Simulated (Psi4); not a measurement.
# C2H2 (acetylene) at HF/aug-cc-pVDZ (Cholesky decomposition, cholesky tolerance 1e-05, sweep point 7)

What is the vertical singlet–triplet gap of C2H2 (acetylene) at HF/aug-cc-pVDZ (Cholesky decomposition, cholesky tolerance 1e-05, sweep point 7)? Input form: a Python script.

Program for the calculation: Psi4 1.11.

2 further runs of the same task are left out: 2 set aside as unsound or not needed. Runs told in other sessions of the task aren't counted.

## 1. Starting point

C2H2: 4 atoms, total charge 0, spin state singlet. SMILES: `C#C`. The shape is that of a PBE0-D4/def2-TZVP optimisation.

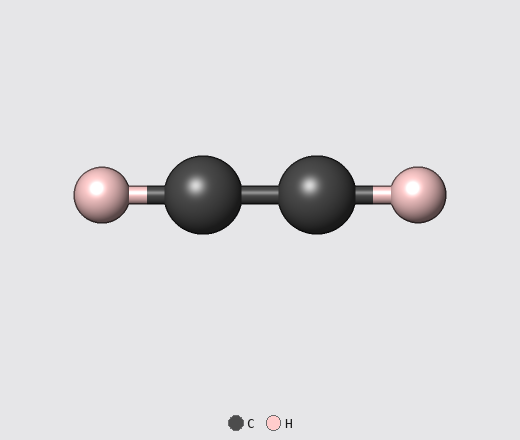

Viewed from a chosen angle; carbon dark grey, hydrogen pink.

## 2. A single-point energy at HF/aug-cc-pVDZ (Cholesky decomposition, cholesky tolerance 1e-05, sweep point 7)

Input file c2h2.py:

```python
import psi4

psi4.set_memory('1600 MB')
psi4.set_num_threads(1)
psi4.set_output_file('output.dat', False)

m = psi4.geometry("""
C      0.155500    -0.542100     0.200400
C     -0.155500     0.542100    -0.200400
H      0.432200    -1.506500     0.556900
H     -0.432200     1.506500    -0.556900
symmetry c1
""")

psi4.set_options({
    'basis': 'aug-cc-pVDZ',
    'reference': 'rhf',
    'puream': True,
    'scf_type': 'cd',
    'cholesky_tolerance': 1e-05,
})

E = psi4.energy("hf")
print('E =', round(E, 9))
for k, v in sorted(psi4.core.scalar_variables().items()):
    print(f'{k:45s} {v:18.10f}')
```

The run is started by

```
$ python c2h2.py
```

output.dat, shortened:

```text
[...]
  Running in c1 symmetry.
[...]
  Nuclear repulsion =   24.845404811350292
[...]
  Multiplicity = 1
[...]
  Nalpha       = 7
  Nbeta        = 7
[...]
    Number of basis functions: 64
[...]
   @RHF iter   1:   -76.78248264089720   -8.93925e-01   4.28381e-03 DIIS/ADIIS
[...]
   @RHF iter   6:   -76.82866154327364   -3.65139e-08   4.59108e-07 DIIS
[...]
    Orbital Energies [Eh]
    ---------------------
    Doubly Occupied:
       1A    -11.251838     2A    -11.247979     3A     -1.035570
       4A     -0.766284     5A     -0.680039     6A     -0.412348
       7A     -0.412347
[...]
  @RHF Final Energy:   -76.82866154327364
   => Energetics <=
    Nuclear Repulsion Energy =             24.8454048113502921
    One-Electron Energy =                -151.7352883375557440
    Two-Electron Energy =                  50.0612219829318050
    Total Energy =                        -76.8286615432736539
[...]
 Multipole Moments:
 ------------------------------------------------------------------------------------
     Multipole            Electronic (a.u.)      Nuclear  (a.u.)        Total (a.u.)
 ------------------------------------------------------------------------------------
 L = 1.  Multiply by 2.5417464519 to convert [e a0] to [Debye]
 Dipole X            :         -0.0000000            0.0000000           -0.0000000
 Dipole Y            :          0.0000019            0.0000000            0.0000019
 Dipole Z            :         -0.0000000            0.0000000           -0.0000000
 Magnitude           :                                                    0.0000019
[...]
```

The script printed:

```text
E = -76.828661543
CURRENT ENERGY                                    -76.8286615433
CURRENT REFERENCE ENERGY                          -76.8286615433
DD SOLVATION ENERGY                                 0.0000000000
HF KINETIC ENERGY                                  76.7162634257
HF POTENTIAL ENERGY                              -153.5449249690
HF TOTAL ENERGY                                   -76.8286615433
HF VIRIAL RATIO                                     2.0014651146
NUCLEAR REPULSION ENERGY                           24.8454048114
ONE-ELECTRON ENERGY                              -151.7352883376
PCM POLARIZATION ENERGY                             0.0000000000
PE ENERGY                                           0.0000000000
SCF ITERATION ENERGY                              -76.8286615433
SCF ITERATIONS                                      6.0000000000
SCF TOTAL ENERGY                                  -76.8286615433
TWO-ELECTRON ENERGY                                50.0612219829
```

Run time: 1.4 s. Hardware: 1 thread of Intel Xeon 6975P-C (Granite Rapids), shared host; peak memory 0.23 GiB.

## 3. The triplet at the same level

Input file calc.py:

```python
import psi4

psi4.set_memory('1600 MB')
psi4.set_num_threads(1)
psi4.core.set_output_file('output.dat', False)

geom = psi4.geometry("""
0 3
C      0.155500    -0.542100     0.200400
C     -0.155500     0.542100    -0.200400
H      0.432200    -1.506500     0.556900
H     -0.432200     1.506500    -0.556900
symmetry c1
""")

psi4.set_options(dict(basis='aug-cc-pVDZ', reference='uhf', puream=True, scf_type='cd', cholesky_tolerance=1e-05, maxiter=100))

energy_value, wavefunction = psi4.energy("hf", return_wfn=True)
print(f'total energy {energy_value:.8f} hartree = {energy_value * 27.211386:.5f} eV')
```

The run is started by

```
$ python calc.py
```

output.dat, shortened:

```text
[...]
  Running in c1 symmetry.
[...]
  Nuclear repulsion =   24.845404811350292
[...]
  Multiplicity = 3
[...]
  Nalpha       = 8
  Nbeta        = 6
[...]
    Number of basis functions: 64
[...]
   @UHF iter   1:   -76.61542928561737   -7.26872e-01   3.54413e-03 ADIIS/DIIS
[...]
   @UHF iter   8:   -76.64971224578629   -1.92309e-08   4.86813e-07 DIIS
[...]
   @S^2 Observed:                2.018561433E+00
[...]
    Orbital Energies [Eh]
    ---------------------
    Alpha Occupied:
       1A    -11.267556     2A    -11.263910     3A     -1.114620
       4A     -0.800224     5A     -0.692746     6A     -0.572512
       7A     -0.450414     8A     -0.215048
    Alpha Virtual:
       9A      0.036582    10A      0.040250    11A      0.104382
      12A      0.108594    13A      0.114782    14A      0.127921
      15A      0.137700    16A      0.146632    17A      0.173472
      18A      0.218117    19A      0.251252    20A      0.324825
      21A      0.351994    22A      0.379072    23A      0.392697
      24A      0.403453    25A      0.404167    26A      0.468808
[...]
  @UHF Final Energy:   -76.64971224578629
   => Energetics <=
    Nuclear Repulsion Energy =             24.8454048113502921
    One-Electron Energy =                -151.3038062805644302
    Two-Electron Energy =                  49.8086892234278480
    Total Energy =                        -76.6497122457862901
  UHF NO Occupations:
  HONO-2 :    6  A 1.9947294
  HONO-1 :    7  A 1.0000000
  HONO-0 :    8  A 1.0000000
  LUNO+0 :    9  A 0.0052706
  LUNO+1 :   10  A 0.0033967
[...]
 Multipole Moments:
 ------------------------------------------------------------------------------------
     Multipole            Electronic (a.u.)      Nuclear  (a.u.)        Total (a.u.)
 ------------------------------------------------------------------------------------
 L = 1.  Multiply by 2.5417464519 to convert [e a0] to [Debye]
 Dipole X            :          0.0000000            0.0000000            0.0000000
 Dipole Y            :          0.0000023            0.0000000            0.0000023
 Dipole Z            :         -0.0000000            0.0000000           -0.0000000
 Magnitude           :                                                    0.0000023
[...]
```

The script printed:

```text
total energy -76.64971225 hartree = -2085.74491 eV
```

Wall time 1.4 s (1 thread of Intel Xeon 6975P-C (Granite Rapids), shared host); peak memory 0.23 GiB.

## 4. Outcome

Level: HF/aug-cc-pVDZ (Cholesky decomposition, cholesky tolerance 1e-05, sweep point 7).

| quantity | value |
| --- | --- |
| singlet: total energy | -76.82866 Eh |
| singlet: dipole moment | 0.00 D |
| singlet: HOMO energy | -11.22 eV |
| singlet: LUMO energy | 1.02 eV |
| singlet: HOMO–LUMO gap | 12.24 eV |
| triplet: total energy | -76.64971 Eh |
| triplet: dipole moment | 0.00 D |
| triplet: HOMO energy (highest over α and β) | -5.85 eV |
| triplet: LUMO energy (lowest over α and β) | 0.23 eV |
| triplet: ⟨S²⟩ | 2.019 |
| vertical energy of the triplet above the singlet | 4.869 eV |

At this shape the triplet lies 4.87 eV (470 kJ/mol) above the singlet.
